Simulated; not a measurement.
# Molecular dynamics, with input and output: B$_{2}$H$_{3}$SCl (part 1 of 3)

System: B$_{2}$H$_{3}$SCl.
Method: UKS PBE0-D4/def2-SVP.

It belongs to a series of runs on one base structure; here: dynamics from the highest image of the converged band. Figures and captions count atoms from 1; the log counts them from 0 in places.

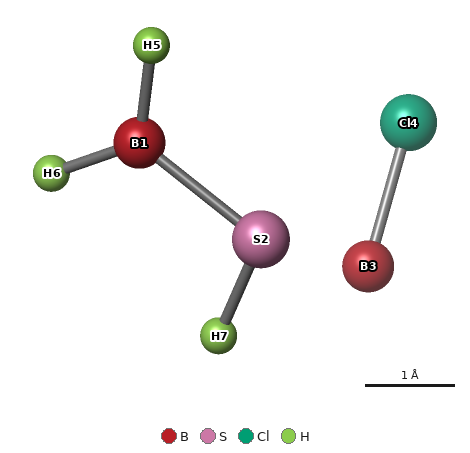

The structure as given in the input (ball-and-stick view, seen at a tilt; atoms are numbered from 1 in the order of the input).

Key numbers:

- outcome: finished
- mean temperature over the second half: 53 K
- trajectory: 200 steps, 100 fs
- ensemble: nve
- temperature in the input: 100.0 K
- time step: 0.5 fs
- potential energy (last step): −24739.4944 eV
- mean-field energy (last step): −24739.3710 eV
- largest force (length of the vector) (last step): 0.681 eV/Å
- hardware: 2 threads of AMD EPYC (Zen 5), 16 GiB of memory available, shared host
- wall time: 2.9 min (CPU time 5.6 min)
- peak memory: 0.26 GiB

Remarks:

So short a trajectory is not equilibrated.

The input:
```yaml
crystal:
  periodic: [false, false, false]
  atoms:
    - { symbol: B, position_ang: [0.04641, -0.281272, -1.437972] }
    - { symbol: S, position_ang: [-0.24883, 1.194097, -0.50409] }
    - { symbol: B, position_ang: [-0.143936, 0.114961, 2.684031] }
    - { symbol: Cl, position_ang: [1.482441, -0.438467, 2.767535] }
    - { symbol: H, position_ang: [1.108512, -0.335957, -2.003247] }
    - { symbol: H, position_ang: [-0.768223, -1.165144, -1.492551] }
    - { symbol: H, position_ang: [-1.476364, 0.911783, -0.013695] }
magnetization:
  spin_polarized: true
basis:
  gaussian: { orbitals: def2-SVP }
hamiltonian:
  xc: pbe0
  dispersion: d4
md:
  timestep: 0.5
  n_steps: 200
  ensemble: nve
  temperature: 100.0
  initial_velocities: maxwell_boltzmann
  seed: 13108
```

Run as:
```bash
dft run input.yaml --threads 2 --pin off --max-ram 3072MiB --backend cpu --events-out ev --progress --plain --runs-dir out
```

Log:
```
Engine: dft, x86_64-unknown-linux-gnu
Functional definition: PBE0
  parameter a = 0.25
  parameter kappa = 0.804
  parameter beta = 0.06672455060314922
  exchange = (1 - a)*pbe_x(kappa = kappa, mu = beta*pi^2/3) + a*exact_x
  correlation = pbe_c(beta = beta)
836 factors; integrals over basis functions are off by at most 2.7e-4 eV
mean field evaluation 1: about -24738.2809 eV, gradient 1.2e1 eV
mean field evaluation 2: about -24738.3383 eV, gradient 1.2e1 eV
mean field evaluation 4: about -24739.3554 eV, gradient 4.4e-1 eV
mean field evaluation 8: about -24739.3947 eV, gradient 2.7e-2 eV
mean field evaluation 16: about -24739.3947 eV, gradient 8.2e-5 eV
mean field -24739.39471548 eV, -909.1559868297 hartree, gradient 1.2e-5 eV, S^2 0.000000; 2 other end points of the search recorded, 0 dependent functions left out
the calculation of the forces begins
reference -24739.39474214 eV, -909.1559878095 hartree; 23, 23 occupied and 56, 56 virtual orbitals, 836 factors
md step     0: t =     0.00 fs  T =   100.0 K  F+E_penalty+E_count = -24739.51756659 eV  E_kin = 0.064630 eV  conserved = -24739.45293659 eV  (67 SCF iters)
these checks for a lower state are left out or cut short: starts, cluster_reference, orbital_swaps, neighbouring_geometries, increment
836 factors; integrals over basis functions are off by at most 2.7e-4 eV
mean field evaluation 32: about -24739.3940 eV, gradient 1.3e-5 eV
mean field -24739.39395907 eV, -909.1559590324 hartree, gradient 1.3e-5 eV, S^2 0.000000; 0 other end points of the search recorded, 0 dependent functions left out
the calculation of the forces begins
reference -24739.39398572 eV, -909.1559600118 hartree; 23, 23 occupied and 56, 56 virtual orbitals, 836 factors
md step     1: t =     0.50 fs  T =    98.9 K  F+E_penalty+E_count = -24739.51682052 eV  E_kin = 0.063893 eV  conserved = -24739.45292781 eV  (48 SCF iters)
[... from here on the SCF iterations and repeated set-up lines of each step are left out, up to the last step ...]
md step     2: t =     1.00 fs  T =    95.6 K  F+E_penalty+E_count = -24739.51469259 eV  E_kin = 0.061785 eV  conserved = -24739.45290731 eV  (36 SCF iters)
md step     3: t =     1.50 fs  T =    90.7 K  F+E_penalty+E_count = -24739.51150220 eV  E_kin = 0.058622 eV  conserved = -24739.45288012 eV  (44 SCF iters)
md step     4: t =     2.00 fs  T =    84.8 K  F+E_penalty+E_count = -24739.50767847 eV  E_kin = 0.054827 eV  conserved = -24739.45285168 eV  (37 SCF iters)
md step     5: t =     2.50 fs  T =    78.7 K  F+E_penalty+E_count = -24739.50367082 eV  E_kin = 0.050843 eV  conserved = -24739.45282737 eV  (45 SCF iters)
md step     6: t =     3.00 fs  T =    72.8 K  F+E_penalty+E_count = -24739.49986486 eV  E_kin = 0.047054 eV  conserved = -24739.45281110 eV  (47 SCF iters)
md step     7: t =     3.50 fs  T =    67.6 K  F+E_penalty+E_count = -24739.49651979 eV  E_kin = 0.043715 eV  conserved = -24739.45280495 eV  (45 SCF iters)
md step     8: t =     4.00 fs  T =    63.3 K  F+E_penalty+E_count = -24739.49373433 eV  E_kin = 0.040925 eV  conserved = -24739.45280903 eV  (46 SCF iters)
md step     9: t =     4.50 fs  T =    59.8 K  F+E_penalty+E_count = -24739.49144526 eV  E_kin = 0.038624 eV  conserved = -24739.45282144 eV  (40 SCF iters)
md step    10: t =     5.00 fs  T =    56.7 K  F+E_penalty+E_count = -24739.48945825 eV  E_kin = 0.036620 eV  conserved = -24739.45283859 eV  (47 SCF iters)
md step    11: t =     5.50 fs  T =    53.6 K  F+E_penalty+E_count = -24739.48750649 eV  E_kin = 0.034651 eV  conserved = -24739.45285545 eV  (38 SCF iters)
md step    12: t =     6.00 fs  T =    50.2 K  F+E_penalty+E_count = -24739.48532957 eV  E_kin = 0.032462 eV  conserved = -24739.45286707 eV  (48 SCF iters)
md step    13: t =     6.50 fs  T =    46.2 K  F+E_penalty+E_count = -24739.48275529 eV  E_kin = 0.029887 eV  conserved = -24739.45286826 eV  (47 SCF iters)
md step    14: t =     7.00 fs  T =    41.6 K  F+E_penalty+E_count = -24739.47977157 eV  E_kin = 0.026914 eV  conserved = -24739.45285735 eV  (37 SCF iters)
md step    15: t =     7.50 fs  T =    36.7 K  F+E_penalty+E_count = -24739.47655890 eV  E_kin = 0.023724 eV  conserved = -24739.45283507 eV  (47 SCF iters)
md step    16: t =     8.00 fs  T =    32.0 K  F+E_penalty+E_count = -24739.47347478 eV  E_kin = 0.020669 eV  conserved = -24739.45280594 eV  (47 SCF iters)
md step    17: t =     8.50 fs  T =    28.2 K  F+E_penalty+E_count = -24739.47098116 eV  E_kin = 0.018204 eV  conserved = -24739.45277725 eV  (35 SCF iters)
md step    18: t =     9.00 fs  T =    26.0 K  F+E_penalty+E_count = -24739.46952998 eV  E_kin = 0.016773 eV  conserved = -24739.45275704 eV  (45 SCF iters)
md step    19: t =     9.50 fs  T =    25.8 K  F+E_penalty+E_count = -24739.46943832 eV  E_kin = 0.016687 eV  conserved = -24739.45275143 eV  (46 SCF iters)
md step    20: t =    10.00 fs  T =    27.9 K  F+E_penalty+E_count = -24739.47079352 eV  E_kin = 0.018031 eV  conserved = -24739.45276250 eV  (46 SCF iters)
md step    21: t =    10.50 fs  T =    31.9 K  F+E_penalty+E_count = -24739.47342139 eV  E_kin = 0.020634 eV  conserved = -24739.45278744 eV  (46 SCF iters)
md step    22: t =    11.00 fs  T =    37.3 K  F+E_penalty+E_count = -24739.47692913 eV  E_kin = 0.024109 eV  conserved = -24739.45281967 eV  (47 SCF iters)
md step    23: t =    11.50 fs  T =    43.3 K  F+E_penalty+E_count = -24739.48080731 eV  E_kin = 0.027956 eV  conserved = -24739.45285111 eV  (46 SCF iters)
md step    24: t =    12.00 fs  T =    49.0 K  F+E_penalty+E_count = -24739.48455578 eV  E_kin = 0.031681 eV  conserved = -24739.45287473 eV  (48 SCF iters)
md step    25: t =    12.50 fs  T =    54.0 K  F+E_penalty+E_count = -24739.48779407 eV  E_kin = 0.034908 eV  conserved = -24739.45288638 eV  (35 SCF iters)
md step    26: t =    13.00 fs  T =    57.9 K  F+E_penalty+E_count = -24739.49032785 eV  E_kin = 0.037442 eV  conserved = -24739.45288553 eV  (35 SCF iters)
md step    27: t =    13.50 fs  T =    60.8 K  F+E_penalty+E_count = -24739.49216052 eV  E_kin = 0.039286 eV  conserved = -24739.45287454 eV  (46 SCF iters)
md step    28: t =    14.00 fs  T =    62.8 K  F+E_penalty+E_count = -24739.49345744 eV  E_kin = 0.040600 eV  conserved = -24739.45285764 eV  (45 SCF iters)
md step    29: t =    14.50 fs  T =    64.4 K  F+E_penalty+E_count = -24739.49447956 eV  E_kin = 0.041640 eV  conserved = -24739.45283984 eV  (38 SCF iters)
md step    30: t =    15.00 fs  T =    66.0 K  F+E_penalty+E_count = -24739.49550538 eV  E_kin = 0.042680 eV  conserved = -24739.45282560 eV  (64 SCF iters)
md step    31: t =    15.50 fs  T =    68.0 K  F+E_penalty+E_count = -24739.49675919 eV  E_kin = 0.043941 eV  conserved = -24739.45281827 eV  (46 SCF iters)
md step    32: t =    16.00 fs  T =    70.5 K  F+E_penalty+E_count = -24739.49835686 eV  E_kin = 0.045537 eV  conserved = -24739.45281964 eV  (36 SCF iters)
md step    33: t =    16.50 fs  T =    73.4 K  F+E_penalty+E_count = -24739.50027655 eV  E_kin = 0.047447 eV  conserved = -24739.45282978 eV  (47 SCF iters)
md step    34: t =    17.00 fs  T =    76.6 K  F+E_penalty+E_count = -24739.50235742 eV  E_kin = 0.049511 eV  conserved = -24739.45284684 eV  (47 SCF iters)
md step    35: t =    17.50 fs  T =    79.6 K  F+E_penalty+E_count = -24739.50432775 eV  E_kin = 0.051460 eV  conserved = -24739.45286785 eV  (47 SCF iters)
md step    36: t =    18.00 fs  T =    82.0 K  F+E_penalty+E_count = -24739.50585679 eV  E_kin = 0.052969 eV  conserved = -24739.45288824 eV  (47 SCF iters)
md step    37: t =    18.50 fs  T =    83.1 K  F+E_penalty+E_count = -24739.50662653 eV  E_kin = 0.053724 eV  conserved = -24739.45290302 eV  (48 SCF iters)
md step    38: t =    19.00 fs  T =    82.8 K  F+E_penalty+E_count = -24739.50640913 eV  E_kin = 0.053501 eV  conserved = -24739.45290804 eV  (49 SCF iters)
md step    39: t =    19.50 fs  T =    80.8 K  F+E_penalty+E_count = -24739.50513300 eV  E_kin = 0.052232 eV  conserved = -24739.45290084 eV  (46 SCF iters)
md step    40: t =    20.00 fs  T =    77.4 K  F+E_penalty+E_count = -24739.50291912 eV  E_kin = 0.050037 eV  conserved = -24739.45288191 eV  (38 SCF iters)
md step    41: t =    20.50 fs  T =    73.1 K  F+E_penalty+E_count = -24739.50007117 eV  E_kin = 0.047216 eV  conserved = -24739.45285517 eV  (52 SCF iters)
md step    42: t =    21.00 fs  T =    68.4 K  F+E_penalty+E_count = -24739.49701386 eV  E_kin = 0.044187 eV  conserved = -24739.45282695 eV  (47 SCF iters)
md step    43: t =    21.50 fs  T =    64.0 K  F+E_penalty+E_count = -24739.49419183 eV  E_kin = 0.041387 eV  conserved = -24739.45280463 eV  (45 SCF iters)
md step    44: t =    22.00 fs  T =    60.6 K  F+E_penalty+E_count = -24739.49195559 eV  E_kin = 0.039162 eV  conserved = -24739.45279405 eV  (39 SCF iters)
md step    45: t =    22.50 fs  T =    58.3 K  F+E_penalty+E_count = -24739.49047189 eV  E_kin = 0.037674 eV  conserved = -24739.45279742 eV  (36 SCF iters)
md step    46: t =    23.00 fs  T =    57.1 K  F+E_penalty+E_count = -24739.48968899 eV  E_kin = 0.036876 eV  conserved = -24739.45281270 eV  (50 SCF iters)
md step    47: t =    23.50 fs  T =    56.5 K  F+E_penalty+E_count = -24739.48936829 eV  E_kin = 0.036534 eV  conserved = -24739.45283439 eV  (45 SCF iters)
md step    48: t =    24.00 fs  T =    56.2 K  F+E_penalty+E_count = -24739.48916923 eV  E_kin = 0.036314 eV  conserved = -24739.45285558 eV  (45 SCF iters)
md step    49: t =    24.50 fs  T =    55.5 K  F+E_penalty+E_count = -24739.48875679 eV  E_kin = 0.035887 eV  conserved = -24739.45287021 eV  (45 SCF iters)
md step    50: t =    25.00 fs  T =    54.2 K  F+E_penalty+E_count = -24739.48789625 eV  E_kin = 0.035021 eV  conserved = -24739.45287477 eV  (50 SCF iters)
md step    51: t =    25.50 fs  T =    52.1 K  F+E_penalty+E_count = -24739.48650957 eV  E_kin = 0.033641 eV  conserved = -24739.45286881 eV  (36 SCF iters)
md step    52: t =    26.00 fs  T =    49.2 K  F+E_penalty+E_count = -24739.48468440 eV  E_kin = 0.031830 eV  conserved = -24739.45285448 eV  (36 SCF iters)
md step    53: t =    26.50 fs  T =    46.1 K  F+E_penalty+E_count = -24739.48264170 eV  E_kin = 0.029806 eV  conserved = -24739.45283556 eV  (45 SCF iters)
md step    54: t =    27.00 fs  T =    43.1 K  F+E_penalty+E_count = -24739.48067716 eV  E_kin = 0.027861 eV  conserved = -24739.45281634 eV  (47 SCF iters)
md step    55: t =    27.50 fs  T =    40.7 K  F+E_penalty+E_count = -24739.47909323 eV  E_kin = 0.026292 eV  conserved = -24739.45280076 eV  (44 SCF iters)
md step    56: t =    28.00 fs  T =    39.2 K  F+E_penalty+E_count = -24739.47813626 eV  E_kin = 0.025344 eV  conserved = -24739.45279177 eV  (45 SCF iters)
md step    57: t =    28.50 fs  T =    38.9 K  F+E_penalty+E_count = -24739.47794862 eV  E_kin = 0.025158 eV  conserved = -24739.45279105 eV  (47 SCF iters)
md step    58: t =    29.00 fs  T =    39.8 K  F+E_penalty+E_count = -24739.47854199 eV  E_kin = 0.025743 eV  conserved = -24739.45279875 eV  (47 SCF iters)
md step    59: t =    29.50 fs  T =    41.7 K  F+E_penalty+E_count = -24739.47979494 eV  E_kin = 0.026981 eV  conserved = -24739.45281348 eV  (66 SCF iters)
md step    60: t =    30.00 fs  T =    44.3 K  F+E_penalty+E_count = -24739.48147556 eV  E_kin = 0.028643 eV  conserved = -24739.45283243 eV  (46 SCF iters)
md step    61: t =    30.50 fs  T =    47.1 K  F+E_penalty+E_count = -24739.48328706 eV  E_kin = 0.030435 eV  conserved = -24739.45285166 eV  (47 SCF iters)
md step    62: t =    31.00 fs  T =    49.6 K  F+E_penalty+E_count = -24739.48493023 eV  E_kin = 0.032063 eV  conserved = -24739.45286685 eV  (46 SCF iters)
md step    63: t =    31.50 fs  T =    51.5 K  F+E_penalty+E_count = -24739.48617180 eV  E_kin = 0.033298 eV  conserved = -24739.45287421 eV  (46 SCF iters)
md step    64: t =    32.00 fs  T =    52.7 K  F+E_penalty+E_count = -24739.48690305 eV  E_kin = 0.034031 eV  conserved = -24739.45287163 eV  (48 SCF iters)
md step    65: t =    32.50 fs  T =    53.1 K  F+E_penalty+E_count = -24739.48717153 eV  E_kin = 0.034312 eV  conserved = -24739.45285956 eV  (47 SCF iters)
md step    66: t =    33.00 fs  T =    53.1 K  F+E_penalty+E_count = -24739.48717204 eV  E_kin = 0.034331 eV  conserved = -24739.45284136 eV  (48 SCF iters)
md step    67: t =    33.50 fs  T =    53.2 K  F+E_penalty+E_count = -24739.48719348 eV  E_kin = 0.034371 eV  conserved = -24739.45282249 eV  (48 SCF iters)
md step    68: t =    34.00 fs  T =    53.7 K  F+E_penalty+E_count = -24739.48753311 eV  E_kin = 0.034724 eV  conserved = -24739.45280895 eV  (37 SCF iters)
md step    69: t =    34.50 fs  T =    55.1 K  F+E_penalty+E_count = -24739.48840354 eV  E_kin = 0.035598 eV  conserved = -24739.45280522 eV  (48 SCF iters)
md step    70: t =    35.00 fs  T =    57.3 K  F+E_penalty+E_count = -24739.48986385 eV  E_kin = 0.037051 eV  conserved = -24739.45281262 eV  (37 SCF iters)
md step    71: t =    35.50 fs  T =    60.3 K  F+E_penalty+E_count = -24739.49179890 eV  E_kin = 0.038970 eV  conserved = -24739.45282896 eV  (46 SCF iters)
md step    72: t =    36.00 fs  T =    63.6 K  F+E_penalty+E_count = -24739.49395309 eV  E_kin = 0.041104 eV  conserved = -24739.45284939 eV  (47 SCF iters)
md step    73: t =    36.50 fs  T =    66.7 K  F+E_penalty+E_count = -24739.49600415 eV  E_kin = 0.043136 eV  conserved = -24739.45286853 eV  (48 SCF iters)
md step    74: t =    37.00 fs  T =    69.3 K  F+E_penalty+E_count = -24739.49764843 eV  E_kin = 0.044767 eV  conserved = -24739.45288192 eV  (48 SCF iters)
md step    75: t =    37.50 fs  T =    70.8 K  F+E_penalty+E_count = -24739.49867080 eV  E_kin = 0.045783 eV  conserved = -24739.45288732 eV  (47 SCF iters)
md step    76: t =    38.00 fs  T =    71.3 K  F+E_penalty+E_count = -24739.49898068 eV  E_kin = 0.046096 eV  conserved = -24739.45288485 eV  (36 SCF iters)
md step    77: t =    38.50 fs  T =    70.8 K  F+E_penalty+E_count = -24739.49861204 eV  E_kin = 0.045736 eV  conserved = -24739.45287633 eV  (45 SCF iters)
md step    78: t =    39.00 fs  T =    69.4 K  F+E_penalty+E_count = -24739.49769605 eV  E_kin = 0.044832 eV  conserved = -24739.45286443 eV  (38 SCF iters)
md step    79: t =    39.50 fs  T =    67.4 K  F+E_penalty+E_count = -24739.49641968 eV  E_kin = 0.043568 eV  conserved = -24739.45285206 eV  (47 SCF iters)
md step    80: t =    40.00 fs  T =    65.2 K  F+E_penalty+E_count = -24739.49498125 eV  E_kin = 0.042140 eV  conserved = -24739.45284124 eV  (44 SCF iters)
md step    81: t =    40.50 fs  T =    63.0 K  F+E_penalty+E_count = -24739.49355320 eV  E_kin = 0.040719 eV  conserved = -24739.45283390 eV  (46 SCF iters)
md step    82: t =    41.00 fs  T =    61.0 K  F+E_penalty+E_count = -24739.49225264 eV  E_kin = 0.039422 eV  conserved = -24739.45283111 eV  (47 SCF iters)
md step    83: t =    41.50 fs  T =    59.2 K  F+E_penalty+E_count = -24739.49112426 eV  E_kin = 0.038291 eV  conserved = -24739.45283320 eV  (45 SCF iters)
md step    84: t =    42.00 fs  T =    57.7 K  F+E_penalty+E_count = -24739.49013602 eV  E_kin = 0.037297 eV  conserved = -24739.45283944 eV  (46 SCF iters)
md step    85: t =    42.50 fs  T =    56.2 K  F+E_penalty+E_count = -24739.48918998 eV  E_kin = 0.036342 eV  conserved = -24739.45284832 eV  (47 SCF iters)
md step    86: t =    43.00 fs  T =    54.6 K  F+E_penalty+E_count = -24739.48814772 eV  E_kin = 0.035290 eV  conserved = -24739.45285744 eV  (48 SCF iters)
md step    87: t =    43.50 fs  T =    52.6 K  F+E_penalty+E_count = -24739.48686892 eV  E_kin = 0.034005 eV  conserved = -24739.45286422 eV  (45 SCF iters)
md step    88: t =    44.00 fs  T =    50.1 K  F+E_penalty+E_count = -24739.48525476 eV  E_kin = 0.032389 eV  conserved = -24739.45286559 eV  (45 SCF iters)
md step    89: t =    44.50 fs  T =    47.1 K  F+E_penalty+E_count = -24739.48328950 eV  E_kin = 0.030429 eV  conserved = -24739.45286025 eV  (64 SCF iters)
md step    90: t =    45.00 fs  T =    43.7 K  F+E_penalty+E_count = -24739.48106266 eV  E_kin = 0.028214 eV  conserved = -24739.45284838 eV  (49 SCF iters)
md step    91: t =    45.50 fs  T =    40.1 K  F+E_penalty+E_count = -24739.47876509 eV  E_kin = 0.025933 eV  conserved = -24739.45283215 eV  (36 SCF iters)
md step    92: t =    46.00 fs  T =    36.9 K  F+E_penalty+E_count = -24739.47665423 eV  E_kin = 0.023839 eV  conserved = -24739.45281530 eV  (49 SCF iters)
md step    93: t =    46.50 fs  T =    34.3 K  F+E_penalty+E_count = -24739.47499603 eV  E_kin = 0.022194 eV  conserved = -24739.45280195 eV  (34 SCF iters)
md step    94: t =    47.00 fs  T =    32.8 K  F+E_penalty+E_count = -24739.47400067 eV  E_kin = 0.021205 eV  conserved = -24739.45279530 eV  (45 SCF iters)
md step    95: t =    47.50 fs  T =    32.5 K  F+E_penalty+E_count = -24739.47377341 eV  E_kin = 0.020977 eV  conserved = -24739.45279646 eV  (44 SCF iters)
md step    96: t =    48.00 fs  T =    33.3 K  F+E_penalty+E_count = -24739.47429701 eV  E_kin = 0.021493 eV  conserved = -24739.45280424 eV  (45 SCF iters)
md step    97: t =    48.50 fs  T =    35.0 K  F+E_penalty+E_count = -24739.47544980 eV  E_kin = 0.022634 eV  conserved = -24739.45281578 eV  (47 SCF iters)
md step    98: t =    49.00 fs  T =    37.5 K  F+E_penalty+E_count = -24739.47704963 eV  E_kin = 0.024222 eV  conserved = -24739.45282777 eV  (48 SCF iters)
md step    99: t =    49.50 fs  T =    40.3 K  F+E_penalty+E_count = -24739.47890528 eV  E_kin = 0.026068 eV  conserved = -24739.45283761 eV  (44 SCF iters)
md step   100: t =    50.00 fs  T =    43.3 K  F+E_penalty+E_count = -24739.48085761 eV  E_kin = 0.028014 eV  conserved = -24739.45284402 eV  (45 SCF iters)
md step   101: t =    50.50 fs  T =    46.3 K  F+E_penalty+E_count = -24739.48280080 eV  E_kin = 0.029954 eV  conserved = -24739.45284700 eV  (46 SCF iters)
md step   102: t =    51.00 fs  T =    49.3 K  F+E_penalty+E_count = -24739.48468378 eV  E_kin = 0.031836 eV  conserved = -24739.45284731 eV  (47 SCF iters)
```
